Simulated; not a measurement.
Nudged elastic band, with input and output: WH$_{6}$O

WH$_{6}$O, computed with RHF/def2-TZVP.

One setting was made poor on purpose. It belongs to a series of runs on one base structure; here: band between the two ends. Figures and captions count atoms from 1; the log counts them from 0 in places.

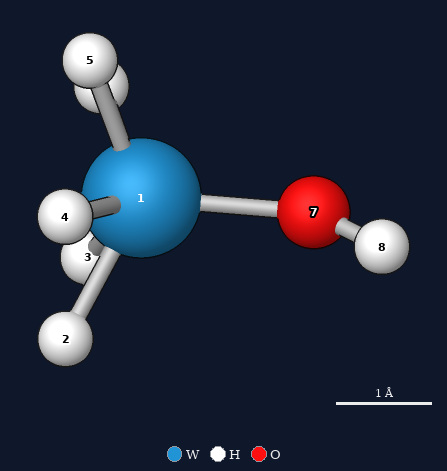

**Figure 1.** The structure as given in the input (ball-and-stick view, seen at a tilt; atoms are numbered from 1 in the order of the input). Sticks mark near contacts.

Input file
```yaml
crystal:
  periodic: [false, false, false]
  atoms:
    - { symbol: W, position_ang: [0.154453, 0.021669, -0.052264] }
    - { symbol: H, position_ang: [1.029254, 1.050805, 0.966198] }
    - { symbol: H, position_ang: [1.464923, -0.719887, 0.709956] }
    - { symbol: H, position_ang: [-0.785816, 1.232428, 0.661745] }
    - { symbol: H, position_ang: [-1.459146, -0.416632, 0.191652] }
    - { symbol: H, position_ang: [-0.06862, -1.620539, 0.24963] }
    - { symbol: O, position_ang: [0.505995, 0.301468, -1.820999] }
    - { symbol: H, position_ang: [0.586458, 0.943089, -2.503317] }
basis:
  gaussian: { orbitals: def2-TZVP }
hamiltonian:
  xc: hf
neb:
  order_check: false
  images: 9
  f_tol: 0.05
  max_iterations: 60
  initial_path: linear
  final_atoms:
    - { symbol: W, position_ang: [0.16845419, 0.02735515, -0.04772999] }
    - { symbol: H, position_ang: [1.45157117, -0.73098047, 0.73984207] }
    - { symbol: H, position_ang: [1.03580526, 1.04444243, 0.98845942] }
    - { symbol: H, position_ang: [-0.77158442, 1.23839812, 0.66536662] }
    - { symbol: H, position_ang: [-1.45420022, -0.40035764, 0.16106945] }
    - { symbol: H, position_ang: [-0.07489874, -1.61742333, 0.22994178] }
    - { symbol: O, position_ang: [0.57860346, 0.32445026, -1.8005671] }
    - { symbol: H, position_ang: [0.4937503, 0.90651647, -2.53378125] }
```

Hardware: 2 threads of Intel Xeon @ 2.50GHz (Skylake/Cascade Lake), 12 GiB of memory available, shared host.

Run as:
```bash
dft run input.yaml --threads 2 --pin off --max-ram 3072MiB --backend cpu --events-out ev --progress --plain --runs-dir out
```

What the program printed
```
Engine: dft, x86_64-unknown-linux-gnu
Functional definition: HF
  exchange = exact_x
  correlation = 0
955 factors; their error is unknown
mean field evaluation 1: about -3935.7493 eV, gradient 3.3e1 eV
mean field evaluation 2: about -3936.7964 eV, gradient 2.2e1 eV
mean field evaluation 4: about -3937.6817 eV, gradient 8.0e-1 eV
mean field evaluation 8: about -3937.7580 eV, gradient 3.8e-1 eV
mean field -3937.75820441 eV, -144.7099449038 hartree, gradient 1.3e-5 eV, S^2 0.000000; 0 other end points of the search recorded, 0 dependent functions left out
the calculation of the forces begins
reference -3937.75820441 eV, -144.7099449038 hartree; 14, 14 occupied and 93, 93 virtual orbitals, 955 factors
955 factors; their error is unknown
mean field evaluation 16: about -3936.7983 eV, gradient 2.2e1 eV
mean field -3937.75828046 eV, -144.7099476983 hartree, gradient 1.4e-5 eV, S^2 0.000000; 0 other end points of the search recorded, 0 dependent functions left out
[... from here on the field's lines of each further geometry are left out, up to the last ...]
NEB iter   1: max|band force component| = 2.287e0 eV/Å  barrier→ = 2.1635 eV  barrier← = 2.1636 eV  Δτ_max = 0.1954 Å  (444 SCF iters)
NEB iter   2: max|band force component| = 1.485e0 eV/Å  barrier→ = 1.6967 eV  barrier← = 1.6967 eV  Δτ_max = 0.1977 Å  (385 SCF iters)
NEB iter   3: max|band force component| = 9.321e-1 eV/Å  barrier→ = 1.3919 eV  barrier← = 1.3920 eV  Δτ_max = 0.2000 Å  (400 SCF iters)
NEB iter   4: max|band force component| = 4.381e-1 eV/Å  barrier→ = 1.1910 eV  barrier← = 1.1911 eV  CI = image 6  Δτ_max = 0.2000 Å  (383 SCF iters)
NEB iter   5: max|band force component| = 3.876e-1 eV/Å  barrier→ = 1.1108 eV  barrier← = 1.1109 eV  CI = image 6  Δτ_max = 0.1955 Å  (373 SCF iters)
NEB iter   6: max|band force component| = 5.311e-1 eV/Å  barrier→ = 1.0474 eV  barrier← = 1.0475 eV  CI = image 6  Δτ_max = 0.1009 Å  (377 SCF iters)
NEB iter   7: max|band force component| = 4.083e-1 eV/Å  barrier→ = 1.0508 eV  barrier← = 1.0509 eV  CI = image 6  Δτ_max = 0.1013 Å  (390 SCF iters)
NEB iter   8: max|band force component| = 4.493e-1 eV/Å  barrier→ = 1.0336 eV  barrier← = 1.0337 eV  CI = image 6  Δτ_max = 0.0507 Å  (379 SCF iters)
NEB iter   9: max|band force component| = 2.687e-1 eV/Å  barrier→ = 1.0216 eV  barrier← = 1.0217 eV  CI = image 6  Δτ_max = 0.1005 Å  (337 SCF iters)
NEB iter  10: max|band force component| = 3.092e-1 eV/Å  barrier→ = 1.0153 eV  barrier← = 1.0154 eV  CI = image 6  Δτ_max = 0.0500 Å  (374 SCF iters)
NEB iter  11: max|band force component| = 1.930e-1 eV/Å  barrier→ = 1.0128 eV  barrier← = 1.0128 eV  CI = image 6  Δτ_max = 0.0500 Å  (327 SCF iters)
NEB iter  12: max|band force component| = 1.105e-1 eV/Å  barrier→ = 1.0090 eV  barrier← = 1.0091 eV  CI = image 6  Δτ_max = 0.1002 Å  (331 SCF iters)
NEB iter  13: max|band force component| = 1.321e-1 eV/Å  barrier→ = 1.0048 eV  barrier← = 1.0049 eV  CI = image 6  Δτ_max = 0.0502 Å  (345 SCF iters)
NEB iter  14: max|band force component| = 8.274e-2 eV/Å  barrier→ = 1.0011 eV  barrier← = 1.0011 eV  CI = image 6  Δτ_max = 0.0484 Å  (323 SCF iters)
NEB iter  15: max|band force component| = 6.080e-2 eV/Å  barrier→ = 0.9976 eV  barrier← = 0.9977 eV  CI = image 6  Δτ_max = 0.0385 Å  (329 SCF iters)
NEB iter  16: max|band force component| = 8.038e-2 eV/Å  barrier→ = 0.9958 eV  barrier← = 0.9959 eV  CI = image 6  Δτ_max = 0.0192 Å  (328 SCF iters)
NEB iter  17: max|band force component| = 1.618e-1 eV/Å  barrier→ = 0.9951 eV  barrier← = 0.9951 eV  CI = image 6  Δτ_max = 0.0096 Å  (330 SCF iters)
the calculation of the forces begins
reference -3937.70422325 eV, -144.7079611328 hartree; 14, 14 occupied and 93, 93 virtual orbitals, 955 factors
955 factors; their error is unknown
mean field evaluation 1344: about -3936.7635 eV, gradient 2.7e-5 eV
mean field -3936.76347913 eV, -144.6733894240 hartree, gradient 1.9e-5 eV, S^2 0.000000; 1 other end points of the search recorded, 0 dependent functions left out
the calculation of the forces begins
reference -3936.76347913 eV, -144.6733894240 hartree; 14, 14 occupied and 93, 93 virtual orbitals, 955 factors
NEB iter  18: max|band force component| = 3.437e-2 eV/Å  barrier→ = 0.9947 eV  barrier← = 0.9948 eV  CI = image 6  Δτ_max = 0.0000 Å  (913 SCF iters)
```

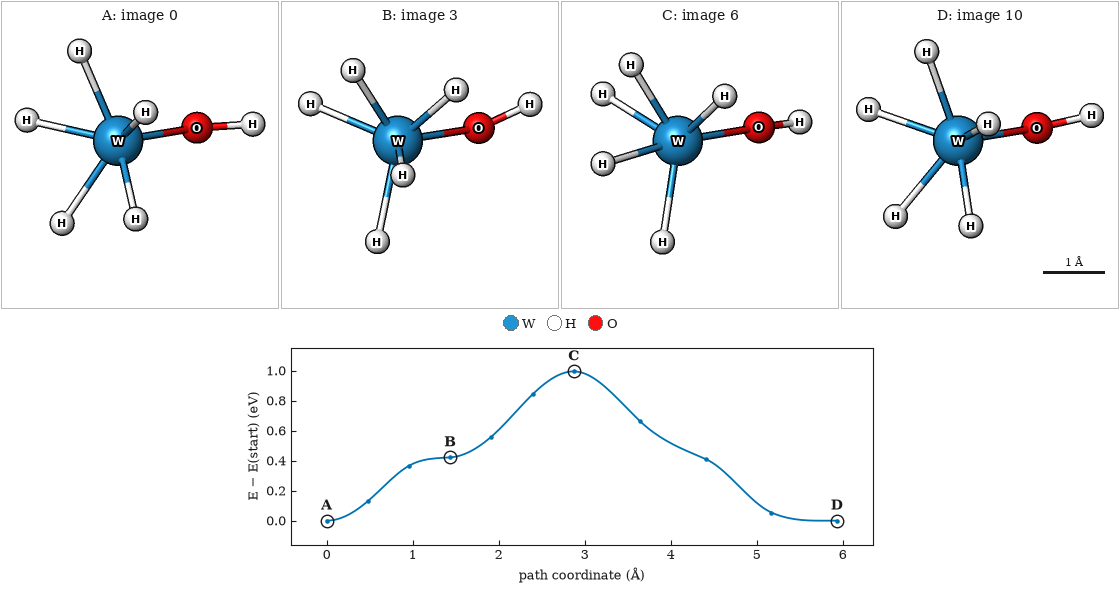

**Figure 2.** Images of the last band (counted from 0; ball-and-stick, seen at a tilt) above the energy along the path; the line is a cubic interpolation that uses the forces. The highest image is number 6, 0.995 eV above the start and 0.995 eV above the end (the climbing image); start and end have the same energy. The path is 5.93 Å long. The band converged in 18 iterations.

```
Total energy: -3936.76347913 eV, -144.6733894240 hartree
Atom 0 at     0.318033     0.143375    -0.077140 Å, force    -0.003195    -0.000392    -0.006149 eV/Å
Atom 1 at     0.459188     0.518072     1.626278 Å, force    -0.004771     0.001388     0.001296 eV/Å
Atom 2 at     1.921378     0.467648     0.423406 Å, force     0.003986     0.000575     0.003006 eV/Å
Atom 3 at    -0.668124     1.505394    -0.133678 Å, force     0.001977    -0.001245     0.000835 eV/Å
Atom 4 at    -1.066275     0.143153     0.840030 Å, force     0.000865    -0.000507    -0.004513 eV/Å
Atom 5 at    -0.276528    -1.337193     0.456508 Å, force     0.000779    -0.001636     0.001235 eV/Å
Atom 6 at     0.351012    -0.231577    -1.907287 Å, force     0.017116     0.003758     0.007972 eV/Å
Atom 7 at     0.388817    -0.416471    -2.825516 Å, force    -0.016756    -0.001941    -0.003683 eV/Å
Dipole moment:     0.103969    -0.127512    -0.681754 e Å
this run last wrote the band of iteration 18 to [file]
```

The last band as extended XYZ (Å, eV, eV/Å)
```
8
Properties=species:S:1:pos:R:3:forces:R:3 image=0 energy=-3937.75820
W     0.1545    0.0217   -0.0523    0.0025   0.0046  -0.0021
H     1.0293    1.0508    0.9662   -0.0022  -0.0038  -0.0019
H     1.4649   -0.7199    0.7100    0.0005   0.0025   0.0011
H    -0.7858    1.2324    0.6617    0.0022  -0.0008  -0.0030
H    -1.4591   -0.4166    0.1917    0.0011  -0.0006   0.0012
H    -0.0686   -1.6205    0.2496   -0.0024  -0.0025  -0.0004
O     0.5060    0.3015   -1.8210   -0.0006   0.0011   0.0038
H     0.5865    0.9431   -2.5033   -0.0010  -0.0005   0.0013
8
Properties=species:S:1:pos:R:3:forces:R:3 image=1 energy=-3937.62857
W     0.2004   -0.0122   -0.0554   -0.0454   0.0764   0.0069
H     0.9070    0.9993    1.0960    0.2184   0.0834  -0.1335
H     1.5490   -0.6652    0.7417   -0.1412  -0.1093   0.0224
H    -0.7111    1.3402    0.3568   -0.0779   0.0210   0.2179
H    -1.3931   -0.3372    0.3949   -0.0989  -0.1023  -0.2265
H    -0.1452   -1.6503    0.2247    0.1344   0.0500   0.1057
O     0.5856    0.2566   -1.8256   -0.0107   0.0127   0.0166
H     0.4350    0.8612   -2.5306    0.0214  -0.0318  -0.0094
8
Properties=species:S:1:pos:R:3:forces:R:3 image=2 energy=-3937.39254
W     0.2458   -0.0737   -0.0586   -0.0327   0.0477  -0.0074
H     0.7501    0.9840    1.1621    0.1348   0.0719  -0.0667
H     1.7001   -0.5323    0.7092   -0.0802  -0.1074   0.0237
H    -0.6213    1.3424    0.1218   -0.0478   0.0361   0.1041
H    -1.2815   -0.1949    0.6590   -0.0903  -0.0630  -0.1159
H    -0.2701   -1.6764    0.2242    0.1147   0.0057   0.0703
O     0.5475    0.1684   -1.8611   -0.0092   0.0142   0.0085
H     0.3569    0.7747   -2.5541    0.0107  -0.0051  -0.0166
8
Properties=species:S:1:pos:R:3:forces:R:3 image=3 energy=-3937.33678
W     0.2936   -0.1333   -0.0422   -0.0032  -0.0087  -0.0026
H     0.5996    0.9668    1.1990    0.0082   0.0223  -0.0238
H     1.8479   -0.3107    0.6526   -0.0053  -0.0161   0.0100
H    -0.5510    1.2949   -0.0807   -0.0015  -0.0056  -0.0081
H    -1.1158   -0.0495    0.8779   -0.0030  -0.0028  -0.0018
H    -0.4173   -1.6617    0.2493    0.0054  -0.0082   0.0085
O     0.5034    0.0497   -1.8794    0.0065  -0.0029   0.0002
H     0.2671    0.6364   -2.5740   -0.0070   0.0221   0.0178
8
Properties=species:S:1:pos:R:3:forces:R:3 image=4 energy=-3937.19881
W     0.3111   -0.0637   -0.0272    0.0156  -0.0922   0.0210
H     0.5377    0.8805    1.3688    0.0243   0.3040  -0.2083
H     1.9236   -0.0638    0.5494   -0.0261  -0.1713   0.0607
H    -0.5656    1.3508   -0.0642   -0.0157  -0.0904  -0.0668
H    -1.0693    0.0205    0.9198   -0.0091  -0.0391   0.0532
H    -0.4015   -1.5701    0.2915   -0.0011  -0.0995   0.0100
O     0.4187   -0.0398   -1.8827    0.0585  -0.0167   0.0341
H     0.2728    0.2780   -2.7527   -0.0465   0.2053   0.0961
8
Properties=species:S:1:pos:R:3:forces:R:3 image=5 energy=-3936.91676
W     0.3232    0.0270   -0.0462    0.0077  -0.1222   0.0398
H     0.4887    0.7237    1.5277   -0.0092   0.3951  -0.1450
H     1.9462    0.1906    0.4708    0.0098  -0.1933   0.0448
H    -0.5976    1.4256   -0.0738    0.0067  -0.1291  -0.0446
H    -1.0579    0.0916    0.8831   -0.0043  -0.0430   0.0389
H    -0.3423   -1.4634    0.3831   -0.0063  -0.1273   0.0175
O     0.3539   -0.1286   -1.9037    0.0314  -0.0035   0.0294
H     0.3134   -0.0741   -2.8384   -0.0357   0.2233   0.0192
8
Properties=species:S:1:pos:R:3:forces:R:3 image=6 energy=-3936.76348
W     0.3180    0.1434   -0.0771   -0.0032  -0.0004  -0.0061
H     0.4592    0.5181    1.6263   -0.0048   0.0014   0.0013
H     1.9214    0.4676    0.4234    0.0040   0.0006   0.0030
H    -0.6681    1.5054   -0.1337    0.0020  -0.0012   0.0008
H    -1.0663    0.1432    0.8400    0.0009  -0.0005  -0.0045
H    -0.2765   -1.3372    0.4565    0.0008  -0.0016   0.0012
O     0.3510   -0.2316   -1.9073    0.0171   0.0038   0.0080
H     0.3888   -0.4165   -2.8255   -0.0168  -0.0019  -0.0037
8
Properties=species:S:1:pos:R:3:forces:R:3 image=7 energy=-3937.09362
W     0.2687    0.3128   -0.0933   -0.0550   0.0904  -0.0181
H     0.5624    0.1126    1.5772    0.1424  -0.4340  -0.0280
H     1.8122    0.8561    0.4063   -0.0511   0.2133  -0.0130
H    -0.7992    1.6102   -0.2879   -0.0482   0.1259  -0.0394
H    -1.1122    0.2213    0.8455   -0.0203   0.0683   0.0253
H    -0.2456   -1.1965    0.4034   -0.0265   0.1066  -0.1169
O     0.4619   -0.2892   -1.8436    0.0471   0.0351   0.0472
H     0.4793   -0.8350   -2.6051    0.0115  -0.2056   0.1429
8
Properties=species:S:1:pos:R:3:forces:R:3 image=8 energy=-3937.34830
W     0.2076    0.3087   -0.1075    0.0045  -0.0148   0.0295
H     0.8304   -0.1474    1.4029    0.1231  -0.1263  -0.0780
H     1.5446    1.2439    0.4070   -0.1008   0.0932  -0.0012
H    -0.7030    1.7328   -0.3110    0.0376   0.0637   0.0355
H    -1.3055    0.2723    0.6469   -0.0632   0.0209  -0.0576
H    -0.3155   -1.1503    0.5129   -0.0307   0.0103   0.0234
O     0.5692   -0.3647   -1.7847    0.0320   0.0084  -0.0104
H     0.5997   -1.1029   -2.3639   -0.0026  -0.0552   0.0588
8
Properties=species:S:1:pos:R:3:forces:R:3 image=9 energy=-3937.70422
W     0.1526    0.2235   -0.0820   -0.0170  -0.0763   0.0295
H     1.1275   -0.2296    1.2205    0.1722  -0.0514  -0.1115
H     1.2832    1.3927    0.3964   -0.1204   0.0473   0.0025
H    -0.5223    1.7652   -0.2286    0.0923   0.0276   0.0847
H    -1.4956    0.3126    0.2577   -0.0876   0.0063  -0.1734
H    -0.4470   -1.0629    0.8280   -0.0543   0.0347   0.1515
O     0.5669   -0.4217   -1.7403   -0.0063   0.0045   0.0156
H     0.7622   -1.1873   -2.2493    0.0211   0.0072   0.0010
8
Properties=species:S:1:pos:R:3:forces:R:3 image=10 energy=-3937.75828
W     0.1683    0.0280   -0.0474    0.0028   0.0049  -0.0017
H     1.4499   -0.7301    0.7428    0.0018  -0.0014  -0.0006
H     1.0388    1.0474    0.9840   -0.0024  -0.0031   0.0003
H    -0.7683    1.2445    0.6609    0.0007   0.0009  -0.0046
H    -1.4553   -0.3947    0.1640   -0.0004  -0.0008   0.0001
H    -0.0790   -1.6149    0.2375   -0.0006  -0.0008   0.0026
O     0.5784    0.3165   -1.8017    0.0003   0.0005  -0.0021
H     0.4947    0.8956   -2.5374   -0.0022  -0.0002   0.0061
```

Results in brief

| quantity | value |
| --- | --- |
| outcome | converged |
| barrier, forward | 0.995 eV |
| barrier, backward | 0.995 eV |
| wall time | 2.4 min (CPU time 4.3 min) |
| peak memory | 0.21 GiB |

A deliberately poor setting: straight start. The order of the saddle point was not checked.
